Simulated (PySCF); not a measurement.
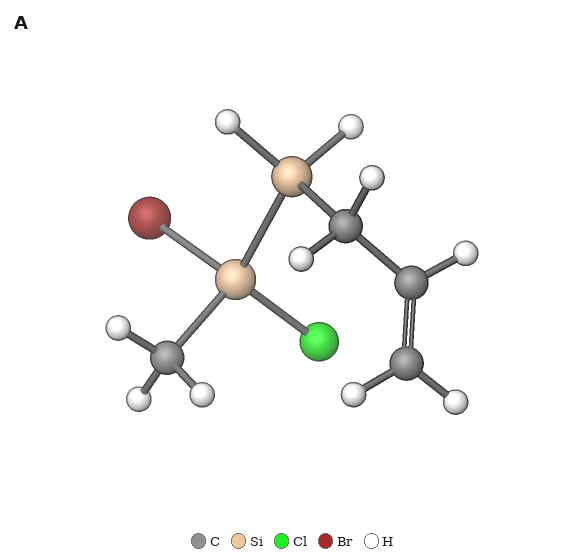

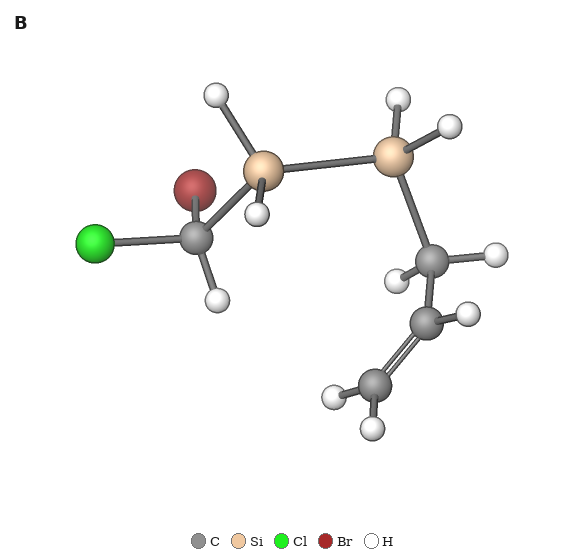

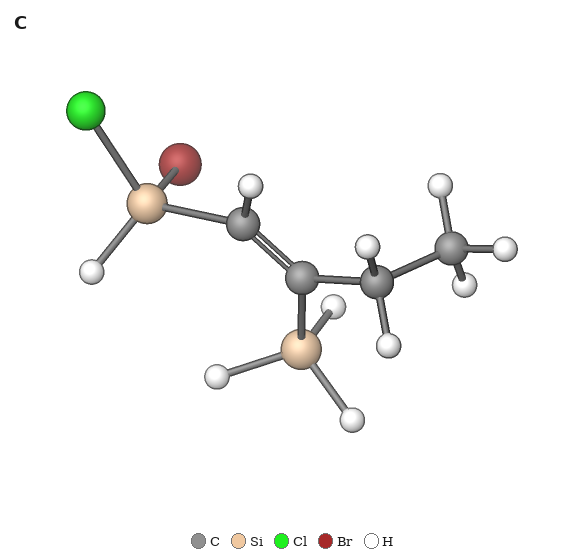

3 stationary structures of one formula. Geometries: GFN2-xTB. Electronic energies: PBE0/pcSseg-1 (PySCF 2.14.0), without zero-point energy. No frequency run is at hand to confirm each as a minimum. Each is one conformer, not always the lowest.

**Are they conformers, stereoisomers or constitutional isomers?**

They are constitutional isomers of C4H10BrClSi2: A `C=CC[SiH2][Si@](C)(Cl)Br`, B `C=CC[SiH2][SiH2][C@@H](Cl)Br`, C `CC/C([SiH3])=C/[Si@@H](Cl)Br`.

**Which is lowest in energy, and by how much?**

A is lowest; C lies 0.596 eV above it, B lies 3.438 eV above it.

The geometry is semi-empirical. Around Br, Si such bond lengths and angles can be off by a tenth of an ångström or more and by several degrees, and values that hang on the shape move with them.

Timing: 3 timed runs behind this (PBE0/pcSseg-1 NMR shielding; inputs of 18 atoms) took 44 to 54 s of wall time each, on one thread of Arm Neoverse V2. The hosts were shared with other jobs, which can slow a run.
